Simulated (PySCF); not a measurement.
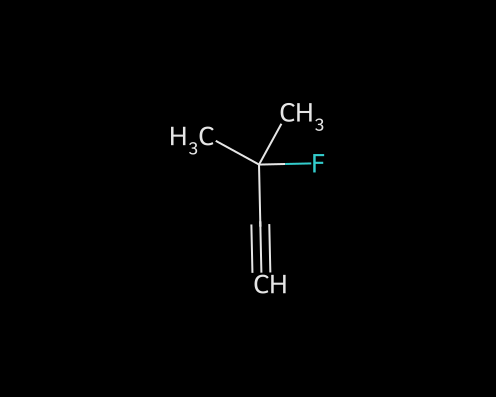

The drawing above gives the connectivity. Computed geometry: PBE0-D3(BJ)/def2-SVP optimisation. No frequency run is at hand to confirm it as a minimum.

Describe the 3D structure.

Formula C5H7F. As SMILES it reads `C#CC(C)(C)F`. It has no ring. Among its groups: alkyne, C–F bond. The point group is Cs. Coordination: 2 C linear; 3 C tetrahedral.

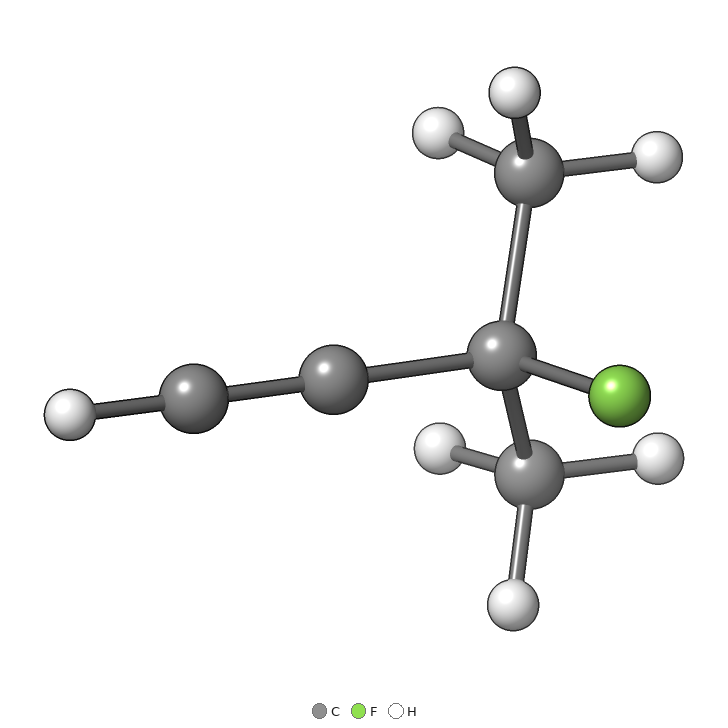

The PBE0-D3(BJ)/def2-SVP geometry optimisation behind this (13 atoms in its input) needed 29 s on one thread of Arm Neoverse V2, with a peak memory of 0.49 GiB. The host was shared with other jobs, which can slow a run.
